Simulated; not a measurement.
# CH7BClN: the cost of one run

Program: an electronic-structure code. Level of theory: RKS PBE0-D4/6-31G*. These are calculated values, not measurements.

## 1. The system as given

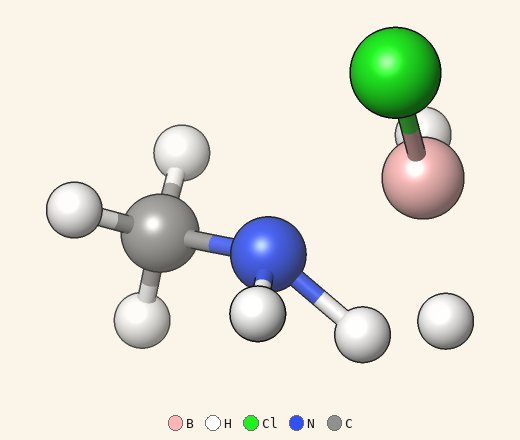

The starting structure, seen from a chosen angle (boron pink, hydrogen white, chlorine green, nitrogen blue, carbon grey).

As a file:

```xyz
11

B     0.0000    0.0000    0.0000
H     0.0000    0.0000    1.5400
Cl    1.6108    0.0000   -0.9300
H    -1.0305    0.0000   -0.5950
N     0.3946    1.7107    0.5833
H     1.1678    1.8639    1.2920
C    -0.3643    2.8576    0.0641
H    -0.9567    2.5406   -0.8194
H    -1.0489    3.2361    0.8516
H     0.3390    3.6635   -0.2326
H     0.2018    0.8748    1.5631
```

## 2. A restrained relaxation towards end A

Springs on the bonds that form and break draw the guess towards this end; the thresholds are loose.

Input file input.yaml:

```yaml
crystal:
  periodic: [false, false, false]
  atoms:
    - { symbol: B, position_ang: [0.0, 0.0, 0.0] }
    - { symbol: H, position_ang: [0.0, 0.0, 1.54] }
    - { symbol: Cl, position_ang: [1.6108, 0.0, -0.93] }
    - { symbol: H, position_ang: [-1.0305, 0.0, -0.595] }
    - { symbol: "N", position_ang: [0.3946, 1.7107, 0.5833] }
    - { symbol: H, position_ang: [1.1678, 1.8639, 1.292] }
    - { symbol: C, position_ang: [-0.3643, 2.8576, 0.0641] }
    - { symbol: H, position_ang: [-0.9567, 2.5406, -0.8194] }
    - { symbol: H, position_ang: [-1.0489, 3.2361, 0.8516] }
    - { symbol: H, position_ang: [0.339, 3.6635, -0.2326] }
    - { symbol: H, position_ang: [0.2018, 0.8748, 1.5631] }
basis:
  gaussian: { orbitals: "6-31G*" }
hamiltonian:
  xc: pbe0
  dispersion: d4
relax:
  f_tol: 0.15
  max_steps: 25
  restrain:
    - { distance: [0, 4], at: 2.75, k: 30.0 }
    - { distance: [10, 1], at: 1.86, k: 30.0 }
    - { distance: [0, 1], at: 1.19, k: 30.0 }
    - { distance: [10, 4], at: 1.06, k: 30.0 }
```

Run with:

```
> dft run input.yaml --threads 1 --pin off --max-ram 2048MiB --backend cpu --events-out ev --progress --plain --runs-dir out
```

What time and memory should one allow on 1 thread of Arm Neoverse V1, shared host?

About 61 s, with a peak of 0.15 GiB.
